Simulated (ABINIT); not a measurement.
The system is YNb, space group Pm-3m.

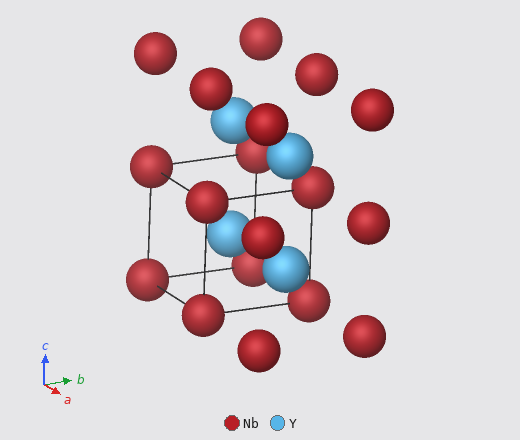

The structure (niobium red, yttrium blue). 2×1×2 cells are drawn. Some periodic images of atoms are drawn too.

Symmetry: Pm-3m, No. 221, cubic system. Conventional cell: a = 3.645 Å, b = 3.645 Å, c = 3.645 Å, α = 90.00°, β = 90.00°, γ = 90.00°. Nearest to Nb lie 8 Y at 3.16 Å. Nearest to Y lie 8 Nb at 3.16 Å. Farther neighbours are not listed.

```cif
data_structure
_symmetry_space_group_name_H-M 'P 1'
_symmetry_Int_Tables_number 1
_cell_length_a 3.6453
_cell_length_b 3.6453
_cell_length_c 3.6453
_cell_angle_alpha 90.000
_cell_angle_beta 90.000
_cell_angle_gamma 90.000
_cell_volume 48.44
loop_
_atom_site_label
_atom_site_type_symbol
_atom_site_fract_x
_atom_site_fract_y
_atom_site_fract_z
_atom_site_occupancy
Nb1 Nb 0.00000 0.00000 0.00000 1
Y2 Y 0.50000 0.50000 0.50000 1
```

Level of theory: DFT PBE, scalar-relativistic, plane waves, JTH PAW pseudopotentials, in ABINIT 10.8.3. Settings: cutoff 18 Ha, 8×8×8 k-mesh, nonlocal form spherical harmonics, fermi-dirac occupations, smearing width 0.01 Ha, acoustic sum rule “1”, chneut 1.

No LO-TO term; unit eigenvectors of the mass-weighted matrix, from anaddb's displacements.

The structure was built from a prototype and need not be the compound's stable phase.

**Question.** Give the vibrational modes at Γ at this level of theory.

2 atoms give 6 modes, of which three are translations at zero and 3 are optical. In the optical mode the centre of mass rests, so Y takes the share M(Nb)/(M(Y) + M(Nb)) = 51 % of the kinetic energy. The highest mode in this list at Γ, 169.4 cm⁻¹, has its largest share on Y (51 % of the kinetic energy).

Modes at Γ, with each element's share of the kinetic energy:

| mode | frequency (cm⁻¹) | symmetry | Nb % | Y % |
| --- | --- | --- | --- | --- |
| 1 | 0.0 | acoustic | 51 | 49 |
| 2 | 0.0 | acoustic | 51 | 49 |
| 3 | 0.0 | acoustic | 51 | 49 |
| 4 | 169.4 | T1u | 49 | 51 |
| 5 | 169.4 | T1u | 49 | 51 |
| 6 | 169.4 | T1u | 49 | 51 |

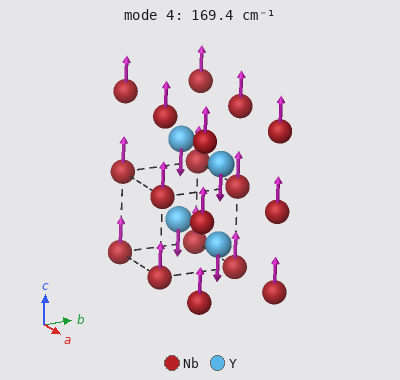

Displacement patterns of mode 4 at Γ; arrows are exaggerated. 2×1×2 cells are drawn.

Wall times in the study that this comes from, which may hold more runs than are used here (ABINIT, PBE, YNb, 2 atoms, k-mesh 8×8×8, cutoff 18 Ha), on shared hosts:

| run | hardware | wall time |
| --- | --- | --- |
| single point | 4 MPI ranks of Intel Xeon at 2.50GHz (Skylake/Cascade Lake) | 57 s |
| zone-centre linear response | 4 MPI ranks of Intel Xeon at 2.50GHz (Skylake/Cascade Lake) | 3.8 min |
| zone-centre analysis | 1 thread of Intel Xeon at 2.50GHz (Skylake/Cascade Lake) | 0.99 s |

Each time is that of one step. Some steps read the files of earlier runs, which need not all be listed here.

[Host names and launcher messages were left out of these logs when they were recorded.]

[Logs are printed without paths, hosts, clocks, repeated set-up lines and the standing remarks that a program may print on its own settings, such as how far it seeks lower states.]

[Hosts, paths, dates, database ids (printed as entryN), source tags and the programs' standing remarks are cut or masked in the printed files.]
